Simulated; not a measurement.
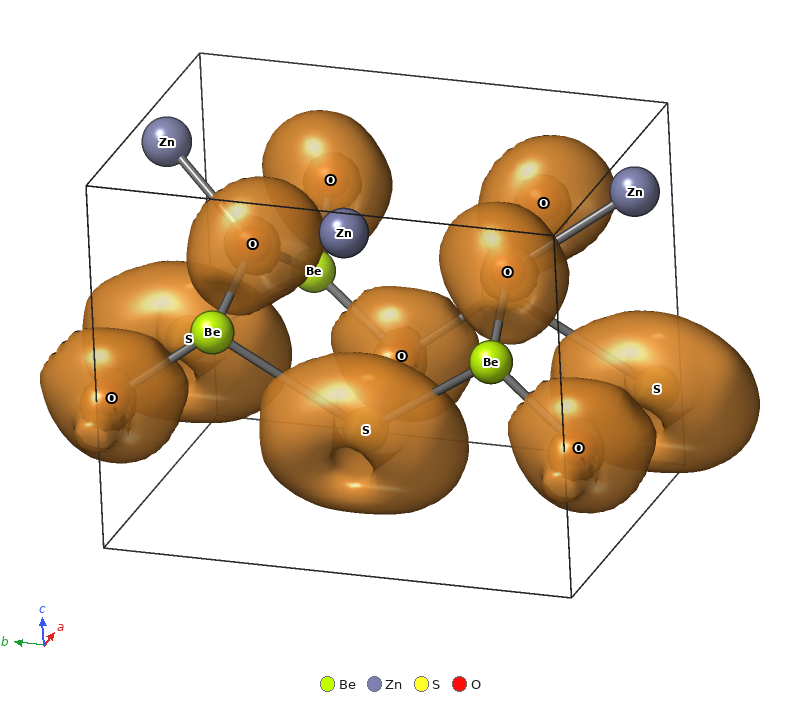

The picture shows: Be₂ZnSO₃. Isosurface of the electron localisation function at 0.7 (orange), seen at an oblique angle. Only the valence region is drawn (cores and ρ < 0.01 e/Å³ removed). Sticks mark near contacts.

Space group Cm; a generated structure, not necessarily the stable one; changed on purpose from its base cell (volume × 0.91, shape and atoms relaxed).

All numbers below come from an electronic-structure code, DFT PBE, scalar-relativistic, plane waves, PAW.

Core electrons are frozen (PAW), and the valence fields are smoothed inside the atomic spheres.

```
Be Zn S O
1.0
     5.15767    0.00000    0.23122
     0.00000    6.41877    0.00000
    -1.04087    0.00000    5.33335
Be Zn S O
4 2 2 6
Direct
  0.20856 0.79779 0.54672
  0.70856 0.29779 0.54672
  0.20856 0.20221 0.54672
  0.70856 0.70221 0.54672
  0.18997 0.50000 0.86887
  0.68997 0.00000 0.86887
  0.29281 0.50000 0.28739
  0.79281 0.00000 0.28739
  0.48705 0.77236 0.69102
  0.98705 0.27236 0.69102
  0.48705 0.22764 0.69102
  0.98705 0.72764 0.69102
  0.12599 0.00000 0.36828
  0.62599 0.50000 0.36828
```

### Describe the localisation domains.

The surface consists of two regions on O in which the atom's valence shell and bonds are merged, four regions wrapped around O (the valence shell of each) and two regions wrapped around S (the valence shell of each), counted in one cell of 14 atoms. Any copies at cell faces, edges or corners count once.

Values along some short contacts:
Be–O (1.54 Å): the ELF peaks at about 0.90 in the valence shell of O, 0.7 Å from its nucleus, and is about 0.85 at the midpoint. S–O (1.71 Å): the ELF peaks at about 0.80 between the atoms: a shared but strongly polarised pair.

Timing: the PBE fixed-volume relaxation behind this (7 atoms in its input) needed 58 s (wall time) on one thread of Intel Xeon 6975P-C (Granite Rapids), with a peak memory of 0.44 GiB. Command: `dft run input.yaml --threads 1 --pin off --max-ram 2560MiB --backend cpu --events-out ev --progress --plain --runs-dir out`. The host was shared, so the time is rough. The program was a development build.
